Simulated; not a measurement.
# Sn on Ti(0001), face by face

A Ti(0001) slab of 4 atomic planes with 0.25 of a monolayer of Sn on its upper face alone (a = 2.940 Å in the plane for the 1 × 1 cell; the run's own cell, to which the k-points belong, is 2 × 2). Each panel weighs the states by their share in the outer region on that side and the vacuum beyond, unfolded onto the zone of the 1 × 1 surface cell. Taken from a PBE calculation by the program (a plane-wave cutoff of 420 eV and 6 × 6 × 1 k-points). Zero is the Fermi level.

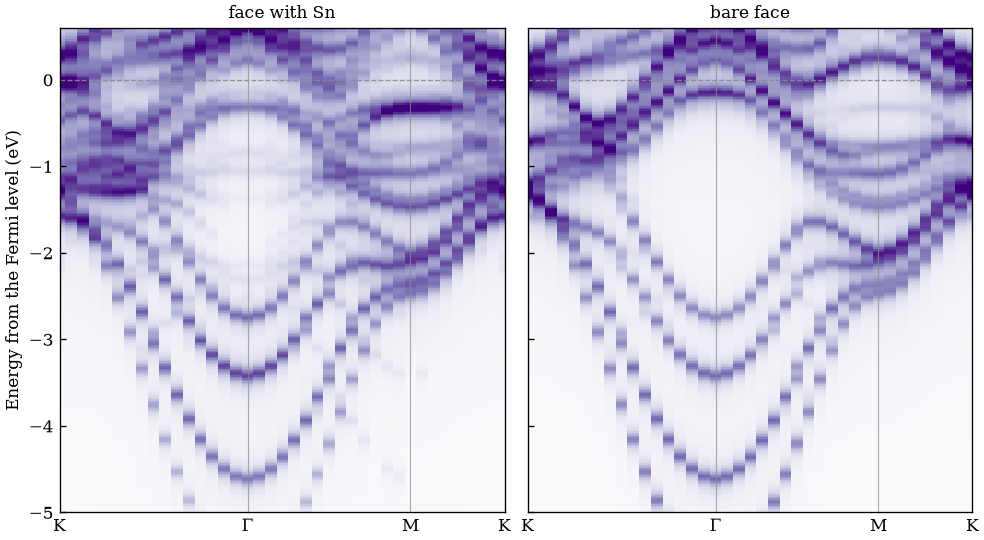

Some levels keep to one side. These, for example, have over 60 % of the weight in the outer layers of one face and under 10 % in those of the other:

| held by | point | energy (eV) | share there (%) | share at the other face (%) |
| --- | --- | --- | --- | --- |
| face with Sn | K | −0.03 | 96 | 1 |
| face with Sn | K | 0.30 | 89 | 6 |
| face with Sn | K | −1.11 | 79 | 6 |
| bare face | K | 0.09 | 99 | 0 |
| bare face | K | −1.33 | 94 | 2 |

The region with Sn holds one atomic plane of Ti and that of the other face two, so Ti's own bands carry less weight in the former. For comparison, half of the levels shown have more than 26 % of their weight in the outer layers with Sn and more than 43 % in those of the other face. In so thin a slab bulk bands appear as separate lines too, which reach both faces. For this picture levels are drawn 120 meV wide (full width at half height); dark means much weight. Each panel has its own colour scale. Spin–orbit coupling is left out; with Sn it would split and shift some states.

Measured cost: 2 min on 8 threads of Arm Neoverse V1, shared host (SCF, states at listed k-points, fields at the nuclei and DOS, PBE, Ti16Sn, 17 atoms, k-mesh 6×6×1, cutoff 420 eV).
